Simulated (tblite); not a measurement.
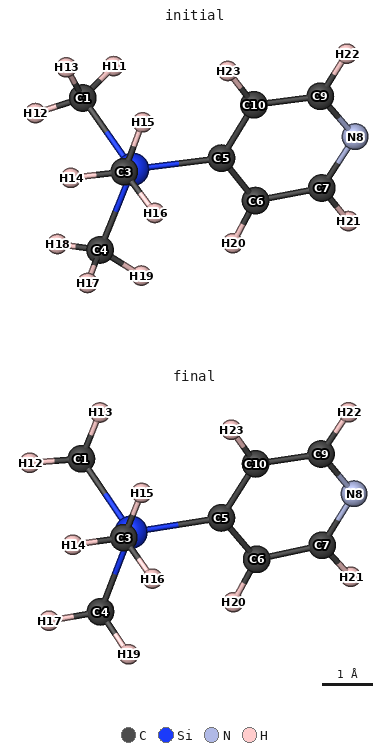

The structure of C8H13NSi before (top) and after (bottom) a relaxation, at one scale.

A ball-and-stick model, seen at a tilt.

These are results of tblite, GFN2-xTB geometry optimisation, gas phase, not measurements. 

**Describe what moved and what it gained.**

Over 175 geometry steps the energy falls by 14.7 kcal/mol. An H atom moves most after the best rigid fit: 1.16 Å. By element the largest moves are H 1.16 Å, C 0.16 Å, Si 0.12 Å, N 0.10 Å. Some distances before and after: C–H 1.146 → 1.086 Å, C–Si 1.849 → 1.908 Å, C–H 1.121 → 1.086 Å, C–N 1.349 → 1.322 Å. Among the angles between lasting bonds that change: Si–C–H 105.0° → 111.3°, H–C–H 113.5° → 107.6°, H–C–H 113.1° → 107.5°. Among other motions, torsion angles change about C–Si by about 60°, C–Si by about 55°.
